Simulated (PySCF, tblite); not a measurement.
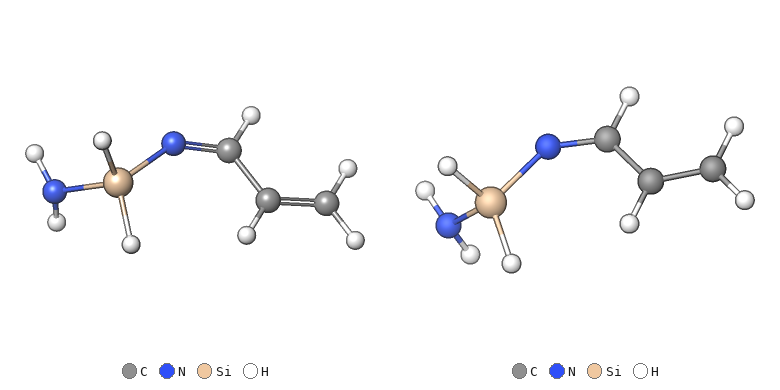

The same structure drawn twice, from different directions.

The geometry was computed by an optimisation with GFN2-xTB. A GFN2-xTB frequency run at this geometry shows a minimum.

What is the molecular formula?

C3H8N2Si, 14 atoms: 3 carbon, 8 hydrogen, 2 nitrogen and 1 silicon.

What is the point group of this geometry?

C1.

Name functional groups in it.

Among them: alkene, imine, Si–H bond, Si–N bond.

Give a SMILES string for it.

C=C/C=N\[SiH2]N

Does it have rings?

It has no ring.

The parts below concern this one geometry. Atoms keep their numbers from picture to picture.

## Shape

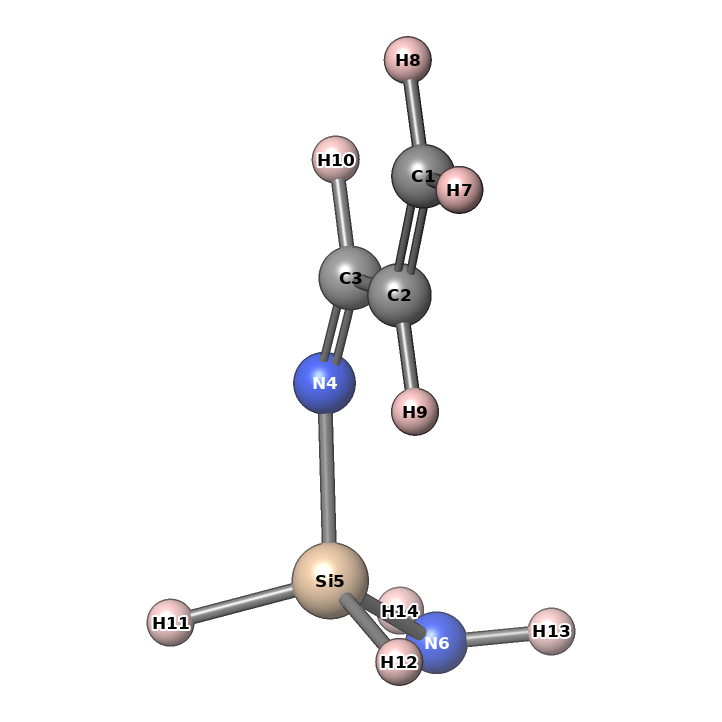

C3 lies behind C2. The molecule seen a little off the C2–C3 bond, C2 in front. Distant atoms are faded towards the background colour. A GFN2-xTB frequency run at this geometry shows a minimum.

What is the torsion angle C1–C2–C3–N4? The sign is positive where the front bond must turn clockwise to cover the back bond.

180°, antiperiplanar (anti).

## NMR shielding

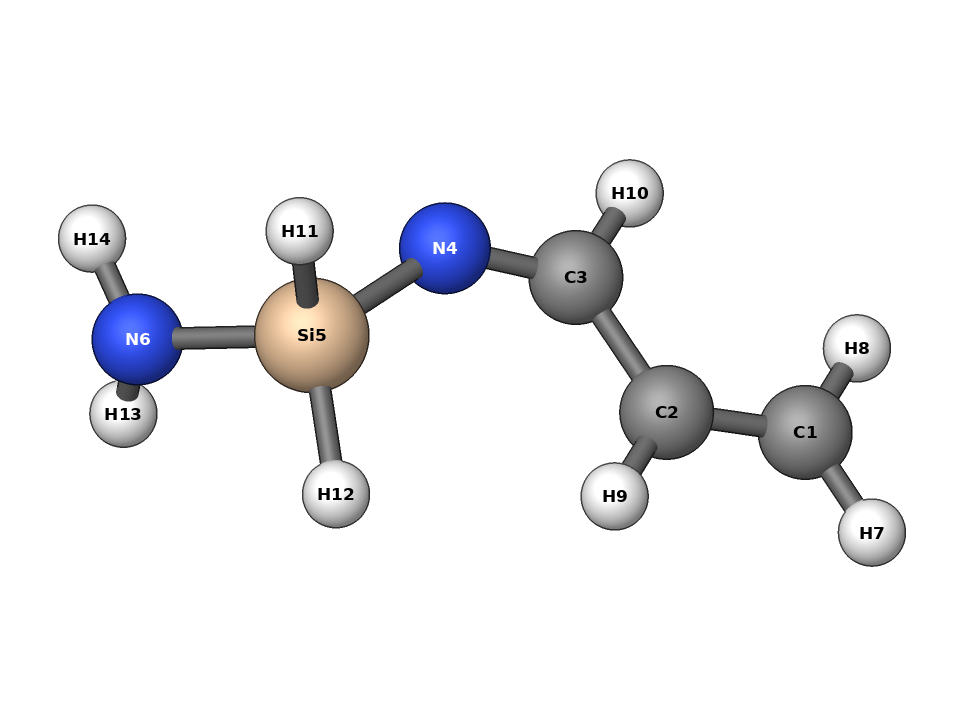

A GFN2-xTB frequency run at this geometry shows a minimum. Method: GIAO PBE0/pcSseg-1 NMR shielding, non-relativistic, gas phase (PySCF 2.14.0). Principal shieldings σ11 ≤ σ22 ≤ σ33, span Ω = σ33 − σ11, skew κ = 3(σiso − σ22)/Ω.

Give the shielding tensors of the Si atoms.

```
atom    σ11    σ22    σ33   σiso     Ω      κ
 Si5  364.0  412.1  431.8  402.6  67.8  −0.42
```

Shieldings and span in ppm.

## Dipole moment

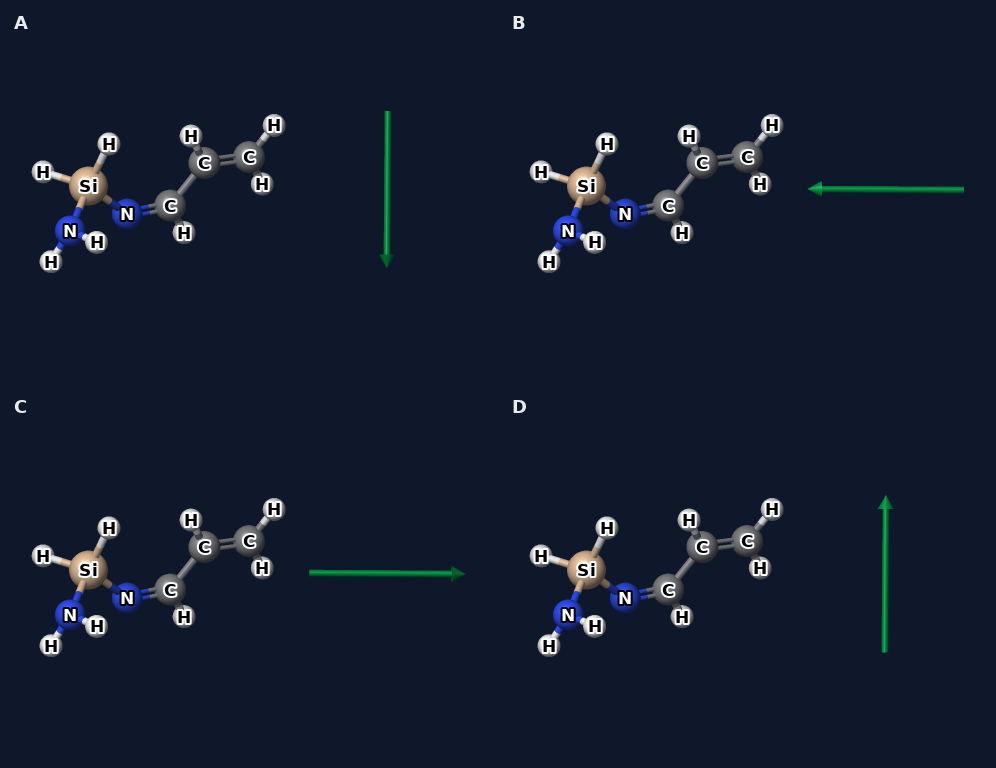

The same molecule four times, each with an arrow. A GFN2-xTB frequency run at this geometry shows a minimum. Properties computed with PBE0/pcSseg-1, gas phase (PySCF 2.14.0).

Which arrow points along the dipole moment, from the negative to the positive end?

C. The dipole moment is 2.44 D.

## Core levels

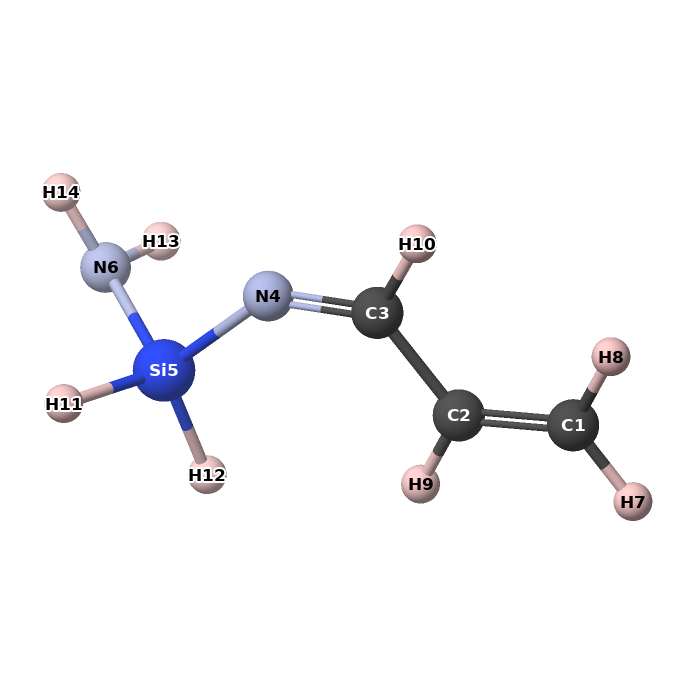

A GFN2-xTB frequency run at this geometry shows a minimum. Level of theory: delta-SCF UKS SCAN, pcX-2 on the ionised atom, pcseg-1 elsewhere, spin-free X2C (PySCF 2.14.0).

Give the core-electron binding energies (to vacuum; p and d levels without spin–orbit splitting) of C1 1s, C2 1s, C3 1s, N4 1s, Si5 1s, Si5 2p, N6 1s.

| atom | level | binding energy (eV) |
| --- | --- | --- |
| C1 | 1s | 290.5 |
| C2 | 1s | 290.8 |
| C3 | 1s | 291.7 |
| N4 | 1s | 403.4 |
| Si5 | 1s | 1846.5 |
| Si5 | 2p | 106.8 |
| N6 | 1s | 404.3 |

The geometry is semi-empirical. Around Si such bond lengths and angles can be off by a tenth of an ångström or more and by several degrees, and values that hang on the shape move with them.

Cost (inputs of 14 atoms): wall time on one thread of Arm Neoverse N1, PBE0/pcSseg-1 NMR shielding in PySCF, 38 s. The times give a sense of scale. The hosts were shared, so the times are rough.
